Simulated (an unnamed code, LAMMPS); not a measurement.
# A ladder of settings on glassy 79P2O5-21K2O (mol %) (117 atoms), part 2 of 3

Aim: see how far forces, energy, pressure and gap of glassy 79P2O5-21K2O (mol %) (117 atoms) move when the settings change, and what each change costs. A setting counts as converged where the r.m.s. difference of forces stays under 1 % of the r.m.s. force.

unnamed code; Kohn-Sham DFT, PBE, PAW (set soft_2), plane waves.

The cell: 30 P, 8 K and 79 O. The quench rate of 10 K/ps is many orders above laboratory rates. The network of bonds at the start is that of the classical potential that made the cell. Only the Γ point is sampled, in a cell whose shortest periodic width is 12 Å.

So far. Step 4 (Functional LDA): Forces differ from the reference by 230 meV/Å r.m.s., 16 % of their size; the pressure by -7.1 GPa and the gap by +0.0086 eV.

### Step 5. Dispersion D3(BJ)

Semilocal functionals miss long-range dispersion, so a term for it is added. Such a term doesn't depend on the density, so the levels stay.

This step: Kohn-Sham DFT, PBE+D3(BJ), PAW (set soft_2), plane waves (unnamed code).

File input.yaml:

```yaml
crystal:
  lattice:
    - [11.81051, 0.0, 0.0]
    - [0.0, 11.81051, 0.0]
    - [0.0, 0.0, 11.81051]
  atoms:
    [... the 117 atom lines of step 3 ...]
kpoints:
  mp_grid: { grid: [1, 1, 1] }
hamiltonian:
  xc: pbe
  dispersion: d3bj
scf:
  occupations: { method: fixed }
output:
  forces: true
  stress: true
  populations: intrinsic
  dos:
    method: { smearing: { sigma: 0.08 } }
    de: 0.1
    projected: { site_lists: { K: [K], O: [O], P: [P] } }
  eigenvalues: true
```

Launch:

```console
$ dft run input.yaml --threads 4 --pin off --max-ram 8192MiB --backend cpu --events-out ev --progress --plain --runs-dir out
```

Numbers of over 12 decimals in the logs are rounded to 6 here.

Output:

```text
[...]
Crystal: 117 atoms, lattice volume = 1647.426 Å³
Basis set: ecut = 420 eV, 32231 PW (Γ), exchange–correlation on 160×160×160 points (8 copies of the dense FFT grid, shifted against one another)
Bands: 465, of which v1, the nominal top of the filled ones, is band 348 counted from 1 (347 counted from 0)
Symmetry: 1 space group operations
[...]
k-points: 1
[...]
SCF iter   1: F=—  HF=-79836.642225 eV  |F-HF|=—  |Δ(HF+E_count)|=         —  Δρ=5.99e-3  dr2=8.84e-1  ethr=1.77e-3  ⟨swp⟩=6.0  Hψ=1887  notcnv=0  defer=115
[...]
SCF iter   9: F=—  HF=-79836.372616 eV  |F-HF|=—  |Δ(HF+E_count)|=   1.25e-6  Δρ=5.50e-6  dr2=4.34e-7  ethr=3.49e-10  ⟨swp⟩=3.0  Hψ=776  notcnv=0  defer=115
SCF iter  10: F=-79836.372616 eV  HF=-79836.372616 eV  |F-HF|=1.51e-8  |Δ(HF+E_count)|=   8.71e-8  Δρ=2.48e-6  dr2=8.75e-8  ethr=1.44e-11  ⟨swp⟩=26.0  Hψ=4133  notcnv=0
SCF 1 converged in 10 iterations: F = -79836.372616 eV  dr2 = 8.75e-8
[...]
SCF converged after 10 iterations
Free energy (F): -79836.372616 eV
[...]
Internal energy: -79836.372616 eV  (E = F + TS)
E sigma→0 (E₀):  -79836.372616 eV
Fermi energy:    4.260970 eV
[...]
Σ components = -79836.372616   (vs F -79836.372616, Δ=0.00e0)
--- Forces (eV/Å), atoms counted from 1 ---
  atom   1  P      0.30406004     1.35882224    -0.29111427
  atom   2  P      2.96991882     0.99858584     3.90494099
  atom   3  P      1.27109177     0.39831375    -0.49286961
  atom   4  P     -3.47364643    -3.44968727    -2.47163406
[...]
atom 117  O      0.31370427     1.42111807    -0.91705120
  max |Σ_I F_I| component: 1.19e-4 eV/Å
--- Stress (GPa, compression-positive) ---
        1.819974      -0.060574       0.237308
       -0.060574       1.615402      -0.452753
        0.237310      -0.452754       1.899240
  P = ⅓ Tr σ = 1.7782 GPa (17.782 kbar)
--- Band table (eV) ---
[...]
--- intrinsic populations: 117 sites ---
  site symbol       q [e]
     0      P      2.7012
     1      P      2.7935
     2      P      2.7776
[...]
116      O      7.0634
  spilling = -0.000000 (of n_electrons = 696.000000)
```

Run time: 44 s. Hardware: 4 threads of Arm Neoverse V1, shared host; peak memory 2.3 GiB; 2.9 min of CPU time.

Forces differ from the reference by 10 meV/Å r.m.s., 0.71 % of their size; the pressure by -1.7 GPa.

### Step 6. Accuracy high

The program's preset is set to high. The cutoff stays at 420 eV, so this doesn't test the plane-wave basis.

This step: Kohn-Sham DFT, PBE, PAW (set soft_2), plane waves (unnamed code).

input.yaml, the sections that differ from step 5:

```yaml
hamiltonian:
  xc: pbe
output:
  forces: true
  stress: true
  populations: true
  dos:
    method: { smearing: { sigma: 0.1 } }
    de: 0.1
    projected: { site_lists: { K: [K], O: [O], P: [P] } }
  eigenvalues: true
accuracy: high
# crystal, kpoints, scf: as in step 5
```

Output:

```text
[...]
Crystal: 117 atoms, lattice volume = 1647.426 Å³
Basis set: ecut = 420 eV, 32231 PW (Γ), exchange–correlation on 180×180×180 points (8 copies of the dense FFT grid, shifted against one another)
Bands: 465, of which v1, the nominal top of the filled ones, is band 348 counted from 1 (347 counted from 0)
Symmetry: 1 space group operations
[...]
k-points: 1
[...]
SCF iter   1: F=—  HF=-79820.316674 eV  |F-HF|=—  |Δ(HF+E_count)|=         —  Δρ=5.99e-3  dr2=8.85e-1  ethr=1.77e-3  ⟨swp⟩=6.0  Hψ=1887  notcnv=0  defer=115
[...]
SCF iter  12: F=—  HF=-79820.046990 eV  |F-HF|=—  |Δ(HF+E_count)|=   6.78e-9  Δρ=5.25e-7  dr2=3.66e-9  ethr=1.17e-12  ⟨swp⟩=3.0  Hψ=705  notcnv=0
SCF iter  13: F=-79820.046990 eV  HF=-79820.046990 eV  |F-HF|=1.02e-10  |Δ(HF+E_count)|=  2.91e-10  Δρ=1.07e-7  dr2=1.68e-10  ethr=1.00e-12  ⟨swp⟩=4.0  Hψ=1691  notcnv=0
SCF 1 converged in 13 iterations: F = -79820.046990 eV  dr2 = 1.68e-10
[...]
SCF converged after 13 iterations
Free energy (F): -79820.046990 eV
[...]
Internal energy: -79820.046990 eV  (E = F + TS)
E sigma→0 (E₀):  -79820.046990 eV
Fermi energy:    4.260995 eV
[...]
Σ components = -79820.046990   (vs F -79820.046990, Δ=0.00e0)
--- Forces (eV/Å), atoms counted from 1 ---
  atom   1  P      0.30416891     1.35004883    -0.28070363
  atom   2  P      2.95551742     0.98321076     3.89928249
  atom   3  P      1.29273415     0.38333293    -0.49331806
  atom   4  P     -3.46616473    -3.46222830    -2.46385090
[...]
atom 117  O      0.31649905     1.42501658    -0.91156228
  max |Σ_I F_I| component: 7.30e-6 eV/Å
--- Stress (GPa, compression-positive) ---
        3.529782      -0.055590       0.244687
       -0.055590       3.331699      -0.446691
        0.244689      -0.446692       3.594566
  P = ⅓ Tr σ = 3.4853 GPa (34.853 kbar)
--- Band table (eV) ---
[...]
--- Löwdin populations: 117 sites ---
  site symbol       q [e]
     0      P      2.6647
     1      P      2.7614
     2      P      2.7438
[...]
116      O      6.9171
  spilling = 0.017018 (of n_electrons = 696.000000)
```

The job ended after 53 s (4 threads; peak memory 2.4 GiB).

Forces differ from the reference by 0.015 meV/Å r.m.s., 0.001 % of their size, well within a tolerance of 1 %.

### Step 7. Functional PBEsol

PBEsol restores the gradient expansion of exchange for slowly varying densities and usually gives shorter bonds in solids than PBE.

This step: Kohn-Sham DFT, PBEsol, PAW (set soft_2), plane waves (unnamed code).

input.yaml, the sections that differ from step 6:

```yaml
hamiltonian:
  xc: pbesol
output:
  forces: true
  stress: true
  populations: true
  dos:
    method: { smearing: { sigma: 0.08 } }
    de: 0.1
    projected: { site_lists: { K: [K], O: [O], P: [P] } }
  eigenvalues: true
# crystal, kpoints, scf: as in step 6
# accuracy: removed
```

Output:

```text
[...]
Crystal: 117 atoms, lattice volume = 1647.426 Å³
Basis set: ecut = 420 eV, 32231 PW (Γ), exchange–correlation on 160×160×160 points (8 copies of the dense FFT grid, shifted against one another)
Bands: 465, of which v1, the nominal top of the filled ones, is band 348 counted from 1 (347 counted from 0)
Symmetry: 1 space group operations
[...]
k-points: 1
[...]
SCF iter   1: F=—  HF=-78661.139368 eV  |F-HF|=—  |Δ(HF+E_count)|=         —  Δρ=1.12e-2  dr2=1.86e0  ethr=1.77e-3  ⟨swp⟩=6.0  Hψ=1883  notcnv=0  defer=115
[...]
SCF iter  10: F=—  HF=-78660.569161 eV  |F-HF|=—  |Δ(HF+E_count)|=   7.44e-7  Δρ=2.62e-6  dr2=1.21e-7  ethr=1.76e-10  ⟨swp⟩=3.0  Hψ=654  notcnv=0  defer=113
SCF iter  11: F=-78660.569161 eV  HF=-78660.569161 eV  |F-HF|=1.41e-8  |Δ(HF+E_count)|=   1.80e-7  Δρ=1.90e-6  dr2=5.16e-8  ethr=1.44e-11  ⟨swp⟩=25.0  Hψ=3965  notcnv=0
SCF 1 converged in 11 iterations: F = -78660.569161 eV  dr2 = 5.16e-8
[...]
SCF converged after 11 iterations
Free energy (F): -78660.569161 eV
[...]
Internal energy: -78660.569161 eV  (E = F + TS)
E sigma→0 (E₀):  -78660.569161 eV
Fermi energy:    4.173032 eV
[...]
Σ components = -78660.569161   (vs F -78660.569161, Δ=0.00e0)
--- Forces (eV/Å), atoms counted from 1 ---
  atom   1  P      0.32449191     1.37221697    -0.30724578
  atom   2  P      3.00656257     0.98221429     3.89773724
  atom   3  P      1.26979377     0.42181829    -0.47289725
  atom   4  P     -3.45282707    -3.43747247    -2.46146775
[...]
atom 117  O      0.29632564     1.13990852    -0.89673296
  max |Σ_I F_I| component: 4.58e-5 eV/Å
--- Stress (GPa, compression-positive) ---
        0.696479      -0.075146       0.271046
       -0.075146       0.521042      -0.483522
        0.271047      -0.483522       0.760678
  P = ⅓ Tr σ = 0.6594 GPa (6.594 kbar)
--- Band table (eV) ---
[...]
--- Löwdin populations: 117 sites ---
  site symbol       q [e]
     0      P      2.6872
     1      P      2.7843
     2      P      2.7664
[...]
116      O      6.9066
  spilling = 0.017260 (of n_electrons = 696.000000)
```

The job ended after 46 s (4 threads; peak memory 2.3 GiB).

Forces differ from the reference by 84 meV/Å r.m.s., 5.8 % of their size; the pressure by -2.8 GPa and the gap by -0.005 eV.

### Step 8. Other settings

Changed here: scf.eigensolver.kind = "davidson", scf.mixing.algorithm = "msr1" and scf.mixing.beta = 0.3.

This step: Kohn-Sham DFT, PBE, PAW (set soft_2), plane waves (unnamed code).

input.yaml, the sections that differ from step 7:

```yaml
hamiltonian:
  xc: pbe
scf:
  occupations: { method: fixed }
  eigensolver: { kind: davidson }
  mixing: { algorithm: msr1, beta: 0.3 }
output:
  forces: true
  stress: true
  populations: true
  dos:
    method: { smearing: { sigma: 0.15 } }
    de: 0.1
    projected: { site_lists: { K: [K], O: [O], P: [P] } }
  eigenvalues: true
# crystal, kpoints: as in step 7
```

Output:

```text
[...]
davidson cushion auto → on  (no smearing: the cushion is to keep the highest requested band from converging to the state above it; pin scf.eigensolver.cushion to override)
Crystal: 117 atoms, lattice volume = 1647.426 Å³
Basis set: ecut = 420 eV, 32231 PW (Γ), exchange–correlation on 160×160×160 points (8 copies of the dense FFT grid, shifted against one another)
Bands: 465, of which v1, the nominal top of the filled ones, is band 348 counted from 1 (347 counted from 0)
Symmetry: 1 space group operations
[...]
k-points: 1
[...]
SCF iter   1: F=—  HF=-79820.285729 eV  |F-HF|=—  |Δ(HF+E_count)|=         —  Δρ=6.14e-3  dr2=9.13e-1  ethr=1.77e-3  ⟨swp⟩=12.0  Hψ=2742  notcnv=0
[...]
SCF iter  10: F=—  HF=-79820.046990 eV  |F-HF|=—  |Δ(HF+E_count)|=   1.22e-7  Δρ=2.51e-6  dr2=1.05e-7  ethr=1.53e-10  ⟨swp⟩=4.0  Hψ=1288  notcnv=0
SCF iter  11: F=-79820.046990 eV  HF=-79820.046990 eV  |F-HF|=5.89e-9  |Δ(HF+E_count)|=   4.62e-8  Δρ=1.21e-6  dr2=2.12e-8  ethr=1.51e-11  ⟨swp⟩=4.0  Hψ=1376  notcnv=0
SCF 1 converged in 11 iterations: F = -79820.046990 eV  dr2 = 2.12e-8
  Residual-converged pass: ⟨swp⟩=2.0  Hψ=886  notcnv=0  max |occ|·‖R‖ = 4.8e-6 eV (tolerance 6.7e-6 eV)  dr2=2.18e-8  dr2_onsite=1.32e-9  max |Δocc| = 0.0e0
[...]
SCF converged after 11 iterations
Free energy (F): -79820.046990 eV
[...]
Internal energy: -79820.046990 eV  (E = F + TS)
E sigma→0 (E₀):  -79820.046990 eV
Fermi energy:    4.261019 eV
[...]
Σ components = -79820.046990   (vs F -79820.046990, Δ=0.00e0)
--- Forces (eV/Å), atoms counted from 1 ---
  atom   1  P      0.30417371     1.35004161    -0.28070611
  atom   2  P      2.95550957     0.98320804     3.89927730
  atom   3  P      1.29272552     0.38333471    -0.49332793
  atom   4  P     -3.46613826    -3.46220674    -2.46386367
[...]
atom 117  O      0.31649672     1.42501578    -0.91156283
  max |Σ_I F_I| component: 6.62e-5 eV/Å
--- Stress (GPa, compression-positive) ---
        3.529807      -0.055591       0.244690
       -0.055591       3.331702      -0.446684
        0.244692      -0.446684       3.594590
  P = ⅓ Tr σ = 3.4854 GPa (34.854 kbar)
--- Band table (eV) ---
[...]
--- Löwdin populations: 117 sites ---
  site symbol       q [e]
     0      P      2.6647
     1      P      2.7614
     2      P      2.7438
[...]
116      O      6.9171
  spilling = 0.017018 (of n_electrons = 696.000000)
```

Wall time 84 s (4 threads); peak memory 2.5 GiB.

Forces differ from the reference by 0.012 meV/Å r.m.s., 9.0e-4 % of their size, well within a tolerance of 1 %. It took 84 s and 11 cycles; the reference's time can't be set against it, since the two runs asked for unlike analyses.

### Step 9. Cost against change

Differences are against the plane-wave reference (Kohn-Sham DFT, PBE, PAW (set soft_2), plane waves), whose r.m.s. force component is 1.44 eV/Å. Energies are set beside the reference only for runs with its functional, potentials and electron count. Times are for 4 threads of Arm Neoverse V1, shared host. The reference's time includes ELF and grids, which some other runs skip.

| run | Δ force, r.m.s. (meV/Å) | share of r.m.s. force (%) | Δ energy (meV/atom) | Δ pressure (GPa) | Δ gap (eV) | cycles | time | host memory (GiB) |
| --- | --- | --- | --- | --- | --- | --- | --- | --- |
| reference | - | - | - | - | - | 10 | 49 s | 2.3 |
| functional LDA | 230 | 16.0 | - | -7.06 | 0.0086 | 11 | 44 s | 2.2 |
| dispersion D3(BJ) | 10.3 | 0.711 | - | -1.71 | 0 | 10 | 44 s | 2.3 |
| accuracy high | 0.015 | 0.001 | 0 | 0 | -1.0e-4 | 13 | 53 s | 2.4 |
| functional PBEsol | 83.8 | 5.81 | - | -2.83 | -0.005 | 11 | 46 s | 2.3 |
| scf.eigensolver.kind = "davidson", scf.mixing.algorithm = "msr1" and scf.mixing.beta = 0.3 | 0.012 | 9.0e-4 | 0 | 0 | -1.0e-4 | 11 | 84 s | 2.5 |

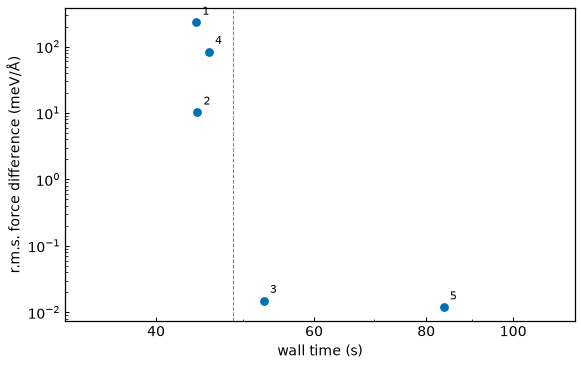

Force difference from the reference against wall time; the dashed line marks the reference's time. Points: 1 functional LDA; 2 dispersion D3(BJ); 3 accuracy high; 4 functional PBEsol; 5 scf.eigensolver.kind = "davidson", scf.mixing.algorithm = "msr1" and scf.mixing.beta = 0.3.

### Step 10. What the reference run shows

With the settings judged, the reference run is read for its physics.

Neighbours are counted within 2.08 Å (O-P), 3.18 Å (O-K).

Length of the force by element and coordination:

| element | coordination | atoms | mean length of the force (eV/Å) | spread | least | most |
| --- | --- | --- | --- | --- | --- | --- |
| K | all | 8 | 0.785 | 0.381 | 0.218 | 1.34 |
| K | 3 | 1 | 0.500 | 0 | 0.500 | 0.500 |
| K | 5 | 6 | 0.871 | 0.405 | 0.218 | 1.34 |
| K | 7 | 1 | 0.555 | 0 | 0.555 | 0.555 |
| O | all | 79 | 1.57 | 0.894 | 0.146 | 4.22 |
| O | 1 | 11 | 1.08 | 0.383 | 0.488 | 1.79 |
| O | 2 | 57 | 1.76 | 0.933 | 0.146 | 4.22 |
| O | 3 | 7 | 0.955 | 0.583 | 0.323 | 1.81 |
| O | 4 | 3 | 1.05 | 0.494 | 0.519 | 1.71 |
| O | 5 | 1 | 2.42 | 0 | 2.42 | 2.42 |
| P | all | 30 | 3.65 | 1.49 | 0.910 | 6.39 |
| P | 4 | 27 | 3.60 | 1.36 | 1.41 | 6.39 |
| P | 5 | 3 | 4.12 | 2.28 | 0.910 | 5.96 |

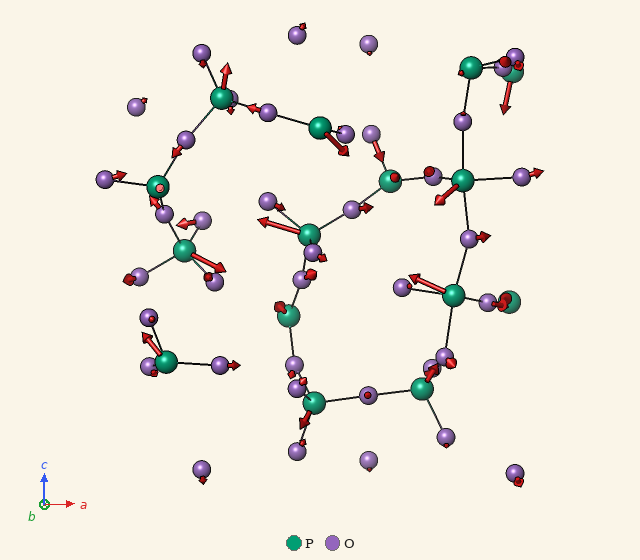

Forces as arrows; the longest in the cell is 6.39 eV/Å. Drawn is a slice 4 Å thick, seen along the normal of the ac plane. Bonds to atoms that aren't drawn are left out.

Intrinsic-atomic-orbital charges by element and coordination:

| element | coordination | atoms | mean charge (e) | spread | least | most |
| --- | --- | --- | --- | --- | --- | --- |
| K | all | 8 | 0.837 | 0.0084 | 0.824 | 0.849 |
| K | 3 | 1 | 0.849 | 0 | 0.849 | 0.849 |
| K | 5 | 6 | 0.836 | 0.0067 | 0.824 | 0.844 |
| K | 7 | 1 | 0.825 | 0 | 0.825 | 0.825 |
| O | all | 79 | -0.921 | 0.082 | -1.10 | -0.804 |
| O | 1 | 11 | -0.989 | 0.0535 | -1.08 | -0.918 |
| O | 2 | 57 | -0.889 | 0.0674 | -1.06 | -0.804 |
| O | 3 | 7 | -1.01 | 0.0578 | -1.07 | -0.919 |
| O | 4 | 3 | -1.01 | 0.0104 | -1.03 | -1.00 |
| O | 5 | 1 | -1.10 | 0 | -1.10 | -1.10 |
| P | all | 30 | 2.20 | 0.0469 | 2.14 | 2.31 |
| P | 4 | 27 | 2.21 | 0.0464 | 2.14 | 2.31 |
| P | 5 | 3 | 2.16 | 0.0312 | 2.14 | 2.21 |

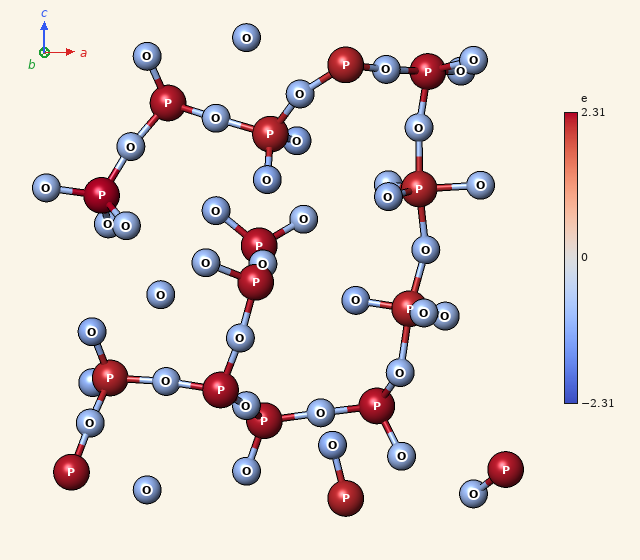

Atoms coloured by intrinsic-atomic-orbital charge. Drawn is a slice 4 Å thick, seen along the normal of the ac plane. Bonds to atoms that aren't drawn are left out.

Density of states as counts of states in windows of 1 eV (from the Fermi level), total and the larger projections:

| from (eV) | to (eV) | total | O p | P p | O s |
| --- | --- | --- | --- | --- | --- |
| -10 | -9 | 3.8 | 2.6 | 0.9 | 0.2 |
| -9 | -8 | 8.3 | 6.4 | 0.8 | 0.8 |
| -8 | -7 | 36.5 | 30.0 | 3.0 | 2.4 |
| -7 | -6 | 53.6 | 44.7 | 3.7 | 3.4 |
| -6 | -5 | 60.0 | 51.1 | 3.0 | 3.6 |
| -5 | -4 | 50.6 | 43.8 | 2.0 | 2.9 |
| -4 | -3 | 52.1 | 46.6 | 2.2 | 1.7 |
| -3 | -2 | 56.9 | 51.8 | 2.5 | 0.9 |
| -2 | -1 | 45.9 | 42.8 | 1.5 | 0.3 |
| -1 | 0 | 25.2 | 24.1 | 0.4 | 0.1 |
| 0 | 1 | 0.8 | 0.8 | 0.0 | 0.0 |
| 1 | 2 | 2.0 | 0.2 | 0.3 | 0.5 |
| 2 | 3 | 4.2 | 0.6 | 0.9 | 0.9 |
| 3 | 4 | 10.4 | 1.3 | 2.7 | 2.0 |
| 4 | 5 | 18.5 | 2.4 | 5.7 | 2.6 |

The curve was stored every 0.10 eV, coarse against its broadening of 0.08 eV, so these counts are rough.

With fixed occupations the program's Fermi level is the highest filled level; weight inside the gap is the broadening of levels at its edges.

Between -26 and -10 eV lie 286 more states.

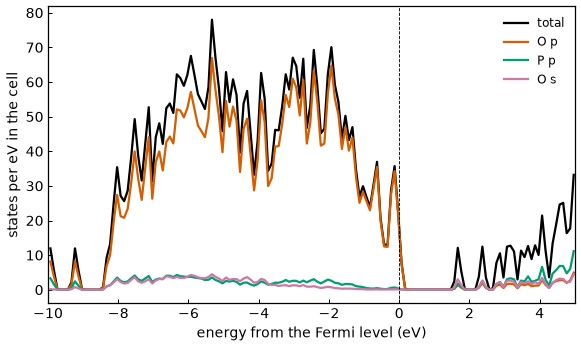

Total and projected density of states, with the broadening of the input.

The levels nearest the highest filled one (over half full), pooled over k-points and spins:

| level less the highest filled one (eV) | occupation |
| --- | --- |
| -0.395 | 2 |
| -0.234 | 2 |
| -0.193 | 2 |
| -0.137 | 2 |
| -0.0934 | 2 |
| 0 | 2 |
| 1.68 | 0 |
| 2.37 | 0 |
| 2.83 | 0 |
| 3.09 | 0 |
| 3.23 | 0 |
| 3.50 | 0 |

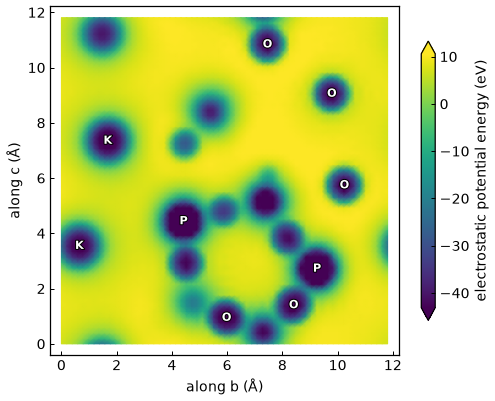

Electrostatic potential energy in the bc plane at fractional x = 0.438, with atoms of P and K and O within 0.2 Å of it. With pseudopotentials it is smooth inside the atoms' cores, unlike the true potential. The map starts off the cell's origin, so that atoms lie inside it.

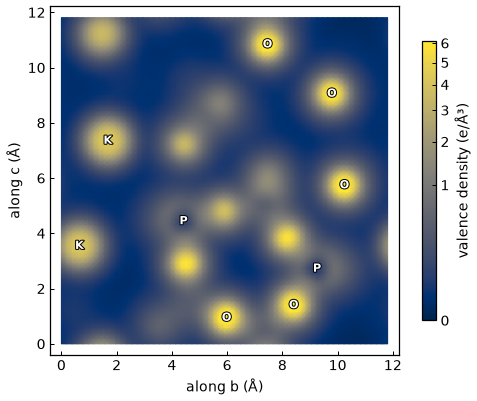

Valence density in the bc plane at fractional x = 0.438, with atoms of P and K and O within 0.2 Å of it. It is the smooth field of the valence electrons, not physical close to the nuclei. The map starts off the cell's origin, so that atoms lie inside it. The colour scale is stretched toward low values.

Mean intrinsic-atomic-orbital charges: K +0.84, O -0.92, P +2.20 e.

(Part 2 of 3 ends here.)

[Logs are printed without paths, hosts, clocks, repeated set-up lines and the standing remarks that a program may print on its own settings, such as how far it seeks lower states.]

[Hosts, paths, dates, database ids (printed as entryN), source tags and the programs' standing remarks are cut or masked in the printed files.]
